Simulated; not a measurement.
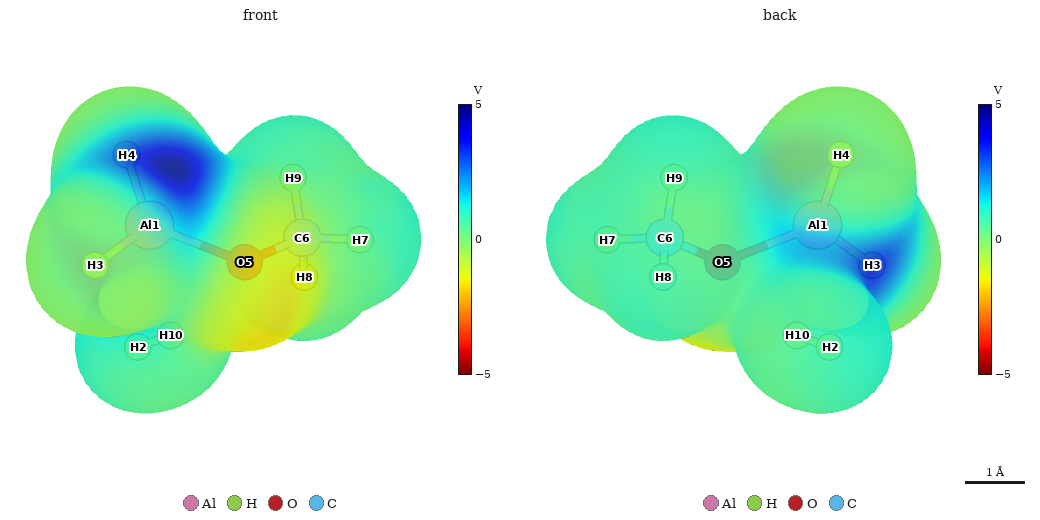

*CH₅AlO···H₂. The molecular electrostatic potential painted on the density surface at 0.004 e/bohr³, seen from the front and from behind; red is negative and blue positive.*

Not at a stationary point (largest force 1.7 eV/Å).

Method: RKS PBE-D4/6-31G*.

| atom | x (Å) | y (Å) | z (Å) |
| --- | --- | --- | --- |
| Al | 0.1999 | -0.3894 | -0.4945 |
| H | -0.3327 | -0.3106 | 2.2140 |
| H | 1.4809 | 0.5484 | -0.3783 |
| H | -1.2375 | 0.0327 | -1.0645 |
| O | 0.4369 | -2.0508 | 0.0309 |
| C | -0.5685 | -3.0505 | 0.0647 |
| H | -0.1207 | -4.0295 | -0.1901 |
| H | -1.0031 | -3.1315 | 1.0832 |
| H | -1.4015 | -2.8593 | -0.6450 |
| H | -0.0879 | -0.8578 | 1.8242 |

Describe the electrostatic potential map.

Answer. The most negative region (about −1.6 V) lies over O5, the most positive (about +4.3 V) over Al1. O5 is a likely acceptor of a hydrogen bond.

Run time: the PBE-D4/6-31G* relaxation behind this (10 atoms in its input) took 25 s on one thread of AMD EPYC 7R43 (Zen 3), with a peak memory of 0.14 GiB. The host was shared with other jobs. The program was a development build.
